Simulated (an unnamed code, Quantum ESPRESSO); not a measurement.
# Ballistic transmission: Be chain with a S atom bridging one bond, part 2 of 4

Aim: the zero-bias transmission with pwcond for this junction: Be chain with a S atom bridging one bond.

Quantum ESPRESSO 7.5; plane-wave DFT, PBE, GBRV ultrasoft pseudopotentials; cross-check by the unnamed code with PAW datasets.

So far. Step 2 (Ground state): The run needed 22 iterations to bring the estimated error under 1e-07 Ry; the largest force on any atom, held or free, is 1.91 eV/Å.

## Step 3: The open system

Level of this step: transmission by pwcond, lead and junction from one cell; plane-wave DFT, PBE, GBRV ultrasoft pseudopotentials (Quantum ESPRESSO).

prefixt takes both regions from one run: the lead from 0 to bdl, the scattering region from bdl to bds (units of alat). ikind = 1 puts the same lead on both sides. The program's T_tot counts both spins in a run without spin; the tables below give T per spin.

cond.in reads:

```
&inputcond
  outdir = './out'
  prefixt = 'scf'
  tran_file = 'cond.dat'
  bdl = 0.5733333333
  bds = 2.8933333333
  ikind = 1
  ewind = 4.0
  epsproj = 1e-05
  nz1 = 7
  energy0 = 2.0
  denergy = -0.1
/
1
  0.00000000 0.00000000 1.00000000
41
```

Command:

```
$ OMP_NUM_THREADS=1 mpirun -n 2 pwcond.x -in cond.in > cond.out
```

Output:

```text
[banner, memory and clock lines left out]
Program PWCOND v.7.5 starts

          URL

     ./out/scf.save/

     IMPORTANT: XC functional enforced from input :
     Exchange-correlation= PBE
                           (   1   4   3   4   0   0   0)
     Any further DFT definition will be discarded
     Please, verify this is what you really want

     negative rho (up, down):  1.054E-02 0.000E+00
     Reading collected, re-writing distributed wavefunctions

===== INPUT FILE containing all the regions =====

     GEOMETRY:

     lattice parameter (alat)  =      14.1729  a.u.
     the volume                =    8237.1858 (a.u.)^3
     the cross section         =     200.8724 (a.u.)^2
     l of the unit cell        =       2.8933 (alat)
     number of atoms/cell      =           11
     number of atomic types    =            2

     crystal axes: (cart. coord. in units of alat)
               a(1) = (  1.0000  0.0000  0.0000 )
               a(2) = (  0.0000  1.0000  0.0000 )
               a(3) = (  0.0000  0.0000  2.8933 )

   Cartesian axes

     site n.     atom                  positions (alat units)
          1        Be     tau(  1)=(  0.5000  0.5000  2.8933  )
          2        Be     tau(  2)=(  0.5000  0.5000  0.2867  )
          3        Be     tau(  3)=(  0.5000  0.5000  0.5733  )
          4        Be     tau(  4)=(  0.5000  0.5000  0.8600  )
          5        Be     tau(  5)=(  0.5000  0.5000  1.1467  )
          6        S      tau(  6)=(  0.7132  0.5000  1.3033  )
          7        Be     tau(  7)=(  0.5000  0.5000  1.4600  )
          8        Be     tau(  8)=(  0.5000  0.5000  1.7467  )
          9        Be     tau(  9)=(  0.5000  0.5000  2.0333  )
         10        Be     tau( 10)=(  0.5000  0.5000  2.3200  )
         11        Be     tau( 11)=(  0.5000  0.5000  2.6067  )

     nr1s                      =           54
     nr2s                      =           54
     nr3s                      =          160
     nr1sx                     =           54
     nr2sx                     =           54
     nr3sx                     =          160
     nr1                       =           60
     nr2                       =           60
     nr3                       =          180
     nr1x                      =           60
     nr2x                      =           60
     nr3x                      =          180

 _______________________________
  Radii of nonlocal spheres:

     type       ibeta     ang. mom.          radius (alat units)
       Be         1         0                    0.1141
       Be         2         0                    0.1141
       Be         3         0                    0.1141
       Be         4         1                    0.1141
       Be         5         1                    0.1141
       Be         6         2                    0.1141
       S          1         0                    0.1064
       S          2         0                    0.1064
       S          3         1                    0.1064
       S          4         1                    0.1064
       S          5         2                    0.1064
       S          6         2                    0.1064
----- General information -----

--- T calc. with identical leads (ikind=1) ---

     nrx                       =           54
     nry                       =           54
     nz1                       =            7

     energy0               =         2.0E+00
     denergy               =        -1.0E-01
     nenergy               =         41
     ecut2d                =         3.4E+01
     ewind                 =         4.0E+00
     epsproj               =         1.0E-05

     number of k_|| points=    1
                       cryst. coord.
        k(    1) = (   0.0000000   0.0000000), wk =   1.0000000
----- Information about left/right lead -----

     nocros                   =           14
     noins                    =           14
     norb                     =           42
     norbf                    =          144
     nrz                      =           32

      iorb      type   ibeta   ang. mom.   m       position (alat)
        1        1       1        0        1   taunew(   1)=(  0.5000  0.5000  0.0000)
        2        1       2        0        1   taunew(   2)=(  0.5000  0.5000  0.0000)
        3        1       3        0        1   taunew(   3)=(  0.5000  0.5000  0.0000)
        4        1       4        1        1   taunew(   4)=(  0.5000  0.5000  0.0000)
        5        1       4        1        2   taunew(   5)=(  0.5000  0.5000  0.0000)
        6        1       4        1        3   taunew(   6)=(  0.5000  0.5000  0.0000)
        7        1       5        1        1   taunew(   7)=(  0.5000  0.5000  0.0000)
        8        1       5        1        2   taunew(   8)=(  0.5000  0.5000  0.0000)
        9        1       5        1        3   taunew(   9)=(  0.5000  0.5000  0.0000)
       10        1       6        2        1   taunew(  10)=(  0.5000  0.5000  0.0000)
       11        1       6        2        2   taunew(  11)=(  0.5000  0.5000  0.0000)
       12        1       6        2        3   taunew(  12)=(  0.5000  0.5000  0.0000)
       13        1       6        2        4   taunew(  13)=(  0.5000  0.5000  0.0000)
       14        1       6        2        5   taunew(  14)=(  0.5000  0.5000  0.0000)
       15        1       1        0        1   taunew(  15)=(  0.5000  0.5000  0.2867)
       16        1       2        0        1   taunew(  16)=(  0.5000  0.5000  0.2867)
       17        1       3        0        1   taunew(  17)=(  0.5000  0.5000  0.2867)
       18        1       4        1        1   taunew(  18)=(  0.5000  0.5000  0.2867)
       19        1       4        1        2   taunew(  19)=(  0.5000  0.5000  0.2867)
       20        1       4        1        3   taunew(  20)=(  0.5000  0.5000  0.2867)
       21        1       5        1        1   taunew(  21)=(  0.5000  0.5000  0.2867)
       22        1       5        1        2   taunew(  22)=(  0.5000  0.5000  0.2867)
       23        1       5        1        3   taunew(  23)=(  0.5000  0.5000  0.2867)
       24        1       6        2        1   taunew(  24)=(  0.5000  0.5000  0.2867)
       25        1       6        2        2   taunew(  25)=(  0.5000  0.5000  0.2867)
       26        1       6        2        3   taunew(  26)=(  0.5000  0.5000  0.2867)
       27        1       6        2        4   taunew(  27)=(  0.5000  0.5000  0.2867)
       28        1       6        2        5   taunew(  28)=(  0.5000  0.5000  0.2867)
       29        1       1        0        1   taunew(  29)=(  0.5000  0.5000  0.5733)
       30        1       2        0        1   taunew(  30)=(  0.5000  0.5000  0.5733)
[...]
119        1       3        0        1   taunew( 119)=(  0.5000  0.5000  2.0333)
      120        1       4        1        1   taunew( 120)=(  0.5000  0.5000  2.0333)
      121        1       4        1        2   taunew( 121)=(  0.5000  0.5000  2.0333)
      122        1       4        1        3   taunew( 122)=(  0.5000  0.5000  2.0333)
      123        1       5        1        1   taunew( 123)=(  0.5000  0.5000  2.0333)
      124        1       5        1        2   taunew( 124)=(  0.5000  0.5000  2.0333)
      125        1       5        1        3   taunew( 125)=(  0.5000  0.5000  2.0333)
      126        1       6        2        1   taunew( 126)=(  0.5000  0.5000  2.0333)
      127        1       6        2        2   taunew( 127)=(  0.5000  0.5000  2.0333)
      128        1       6        2        3   taunew( 128)=(  0.5000  0.5000  2.0333)
      129        1       6        2        4   taunew( 129)=(  0.5000  0.5000  2.0333)
      130        1       6        2        5   taunew( 130)=(  0.5000  0.5000  2.0333)
      131        1       1        0        1   taunew( 131)=(  0.5000  0.5000  2.3200)
      132        1       2        0        1   taunew( 132)=(  0.5000  0.5000  2.3200)
      133        1       3        0        1   taunew( 133)=(  0.5000  0.5000  2.3200)
      134        1       4        1        1   taunew( 134)=(  0.5000  0.5000  2.3200)
      135        1       4        1        2   taunew( 135)=(  0.5000  0.5000  2.3200)
      136        1       4        1        3   taunew( 136)=(  0.5000  0.5000  2.3200)
      137        1       5        1        1   taunew( 137)=(  0.5000  0.5000  2.3200)
      138        1       5        1        2   taunew( 138)=(  0.5000  0.5000  2.3200)
      139        1       5        1        3   taunew( 139)=(  0.5000  0.5000  2.3200)
      140        1       6        2        1   taunew( 140)=(  0.5000  0.5000  2.3200)
      141        1       6        2        2   taunew( 141)=(  0.5000  0.5000  2.3200)
      142        1       6        2        3   taunew( 142)=(  0.5000  0.5000  2.3200)
      143        1       6        2        4   taunew( 143)=(  0.5000  0.5000  2.3200)
      144        1       6        2        5   taunew( 144)=(  0.5000  0.5000  2.3200)
 ngper, shell number =          545          70
 ngper, n2d =          545         219
---  E-Ef =    2.0000000  k =    0.0000000   0.0000000
---  ie =          1  ik =          1
 Nchannels of the left tip =            2
 Right moving states:
   k1(2pi/a)   k2(2pi/a)   E-Ef (eV)
   0.4540766  -0.0000003   2.0000000
   0.4541864  -0.0000003   2.0000000
 Left moving states:
   k1(2pi/a)   k2(2pi/a)   E-Ef (eV)
  -0.4540766  -0.0000003   2.0000000
  -0.4541865  -0.0000003   2.0000000

 to transmit
 Band j to band i transmissions and reflections:
    j         i     |T_ij|^2    |R_ij|^2

    1 -->     1     0.05926     0.94074
    1 -->     2     0.00000     0.00000
   Total T_j, R_j =    0.05926  0.94074

    2 -->     1     0.00000     0.00000
    2 -->     2     0.00001     0.99999
   Total T_j, R_j =    0.00001  0.99999

E-Ef(ev), T(x2 spins) =    2.0000000   0.1185362
---  E-Ef =    1.9000000  k =    0.0000000   0.0000000
---  ie =          2  ik =          1
 Nchannels of the left tip =            2
 Right moving states:
   k1(2pi/a)   k2(2pi/a)   E-Ef (eV)
   0.4396775  -0.0000002   1.9000000
   0.4397920  -0.0000003   1.9000000
 Left moving states:
   k1(2pi/a)   k2(2pi/a)   E-Ef (eV)
  -0.4396775  -0.0000002   1.9000000
  -0.4397921  -0.0000003   1.9000000

 to transmit
 Band j to band i transmissions and reflections:
    j         i     |T_ij|^2    |R_ij|^2

    1 -->     1     0.05676     0.94324
    1 -->     2     0.00000     0.00000
   Total T_j, R_j =    0.05676  0.94324

    2 -->     1     0.00000     0.00000
    2 -->     2     0.00097     0.99903
   Total T_j, R_j =    0.00097  0.99903

E-Ef(ev), T(x2 spins) =    1.9000000   0.1154547
---  E-Ef =    1.8000000  k =    0.0000000   0.0000000
---  ie =          3  ik =          1
 Nchannels of the left tip =            2
 Right moving states:
   k1(2pi/a)   k2(2pi/a)   E-Ef (eV)
   0.4248111  -0.0000002   1.8000000
   0.4249305  -0.0000003   1.8000000
 Left moving states:
   k1(2pi/a)   k2(2pi/a)   E-Ef (eV)
  -0.4248111  -0.0000002   1.8000000
  -0.4249305  -0.0000003   1.8000000

 to transmit
 Band j to band i transmissions and reflections:
    j         i     |T_ij|^2    |R_ij|^2

    1 -->     1     0.05457     0.94543
    1 -->     2     0.00000     0.00000
   Total T_j, R_j =    0.05457  0.94543

    2 -->     1     0.00000     0.00000
    2 -->     2     0.00347     0.99653
   Total T_j, R_j =    0.00347  0.99653

E-Ef(ev), T(x2 spins) =    1.8000000   0.1160678
[... further energies and points left out ...]
---  E-Ef =   -1.8000000  k =    0.0000000   0.0000000
---  ie =         39  ik =          1
 Nchannels of the left tip =            1
 Right moving states:
   k1(2pi/a)   k2(2pi/a)   E-Ef (eV)
  -0.3826458   0.0000088  -1.8000000
 Left moving states:
   k1(2pi/a)   k2(2pi/a)   E-Ef (eV)
   0.3826465   0.0000088  -1.8000000

 to transmit
 Band j to band i transmissions and reflections:
    j         i     |T_ij|^2    |R_ij|^2

    1 -->     1     0.51163     0.48837
   Total T_j, R_j =    0.51163  0.48837

E-Ef(ev), T(x2 spins) =   -1.8000000   1.0232675
---  E-Ef =   -1.9000000  k =    0.0000000   0.0000000
---  ie =         40  ik =          1
 Nchannels of the left tip =            1
 Right moving states:
   k1(2pi/a)   k2(2pi/a)   E-Ef (eV)
  -0.3994949   0.0000087  -1.9000000
 Left moving states:
   k1(2pi/a)   k2(2pi/a)   E-Ef (eV)
   0.3994956   0.0000088  -1.9000000

 to transmit
 Band j to band i transmissions and reflections:
    j         i     |T_ij|^2    |R_ij|^2

    1 -->     1     0.49924     0.50076
   Total T_j, R_j =    0.49924  0.50076

E-Ef(ev), T(x2 spins) =   -1.9000000   0.9984798
---  E-Ef =   -2.0000000  k =    0.0000000   0.0000000
---  ie =         41  ik =          1
 Nchannels of the left tip =            1
 Right moving states:
   k1(2pi/a)   k2(2pi/a)   E-Ef (eV)
  -0.4165844   0.0000087  -2.0000000
 Left moving states:
   k1(2pi/a)   k2(2pi/a)   E-Ef (eV)
   0.4165851   0.0000087  -2.0000000

 to transmit
 Band j to band i transmissions and reflections:
    j         i     |T_ij|^2    |R_ij|^2

    1 -->     1     0.48799     0.51201
   Total T_j, R_j =    0.48799  0.51201

E-Ef(ev), T(x2 spins) =   -2.0000000   0.9759788
   T_tot     2.00000      0.11854E+00
   T_tot     1.90000      0.11545E+00
   T_tot     1.80000      0.11607E+00
   T_tot     1.70000      0.11849E+00
   T_tot     1.60000      0.12144E+00
   T_tot     1.50000      0.12430E+00
   T_tot     1.40000      0.12700E+00
   T_tot     1.30000      0.12965E+00
   T_tot     1.20000      0.13218E+00
   T_tot     1.10000      0.13420E+00
   T_tot     1.00000      0.13531E+00
   T_tot     0.90000      0.13606E+00
   T_tot     0.80000      0.13941E+00
   T_tot     0.70000      0.15307E+00
   T_tot     0.60000      0.19851E+00
   T_tot     0.50000      0.37616E+00
   T_tot     0.40000      0.15721E+01
   T_tot     0.30000      0.00000E+00
   T_tot     0.20000      0.00000E+00
   T_tot     0.10000      0.00000E+00
   T_tot    -0.00000      0.00000E+00
   T_tot    -0.10000      0.99523E+00
   T_tot    -0.20000      0.13995E+01
   T_tot    -0.30000      0.15143E+01
   T_tot    -0.40000      0.15351E+01
   T_tot    -0.50000      0.15151E+01
   T_tot    -0.60000      0.14758E+01
   T_tot    -0.70000      0.14280E+01
   T_tot    -0.80000      0.13783E+01
   T_tot    -0.90000      0.13302E+01
   T_tot    -1.00000      0.12857E+01
   T_tot    -1.10000      0.12452E+01
   T_tot    -1.20000      0.12081E+01
   T_tot    -1.30000      0.11737E+01
   T_tot    -1.40000      0.11410E+01
   T_tot    -1.50000      0.11096E+01
   T_tot    -1.60000      0.10793E+01
   T_tot    -1.70000      0.10504E+01
   T_tot    -1.80000      0.10233E+01
   T_tot    -1.90000      0.99848E+00
   T_tot    -2.00000      0.97598E+00

Note: The following floating-point exceptions are signalling: IEEE_UNDERFLOW_FLAG
Note: The following floating-point exceptions are signalling: IEEE_UNDERFLOW_FLAG
```

Read from the output:

| Property | Result |
| --- | --- |
| lead channels at the Fermi level, one spin | 0 |
| transmission at the Fermi level, one spin | 0 |
| conductance | 0 G₀ |

Per spin. Open channels against energy, zero at the Fermi level:

```
energy (eV)  open channels
      -2.00              1
      -1.70              1
      -1.40              1
      -1.10              1
      -0.80              1
      -0.50              1
      -0.20              1
       0.00              0
       0.20              0
       0.50              2
       0.80              2
       1.10              2
       1.40              2
       1.70              2
       2.00              2
```

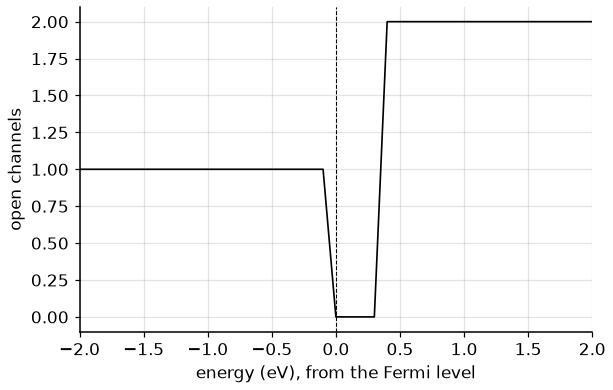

Open channels, plotted against energy.

Per spin. Table of transmission by energy, zero at the Fermi level:

```
energy (eV)  transmission
    -2.0000         0.488
    -1.8000         0.512
    -1.5000         0.555
    -1.3000         0.587
    -1.0000         0.643
    -0.8000         0.689
    -0.5000         0.758
    -0.4000         0.768
    -0.3000         0.757
     0.0000             0
     0.2000             0
     0.4000         0.786
     0.5000         0.188
     0.7000        0.0765
     1.0000        0.0677
     1.2000        0.0661
     1.5000        0.0621
     1.7000        0.0592
     2.0000        0.0593
```

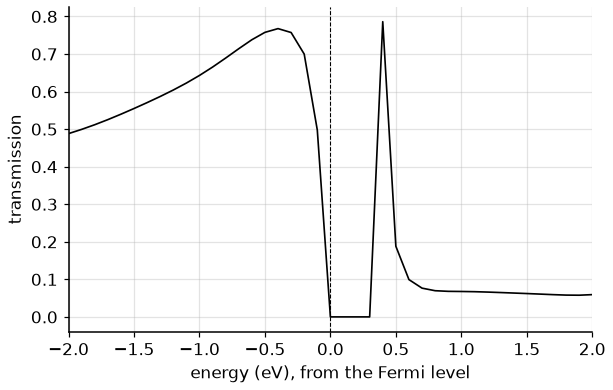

Transmission against energy.

At no point does T exceed the number of channels.

[end of part 2 of 4]

[Logs are printed without paths, hosts, clocks, repeated set-up lines and the standing remarks that a program may print on its own settings, such as how far it seeks lower states.]

[Hosts, paths, dates, database ids (printed as entryN), source tags and the programs' standing remarks are cut or masked in the printed files.]

[Maps of the electrostatic potential energy from the unnamed code leave out the sawtooth potential of an applied field or a dipole correction, so their vacuum need not be flat; planar profiles and work functions include it.]
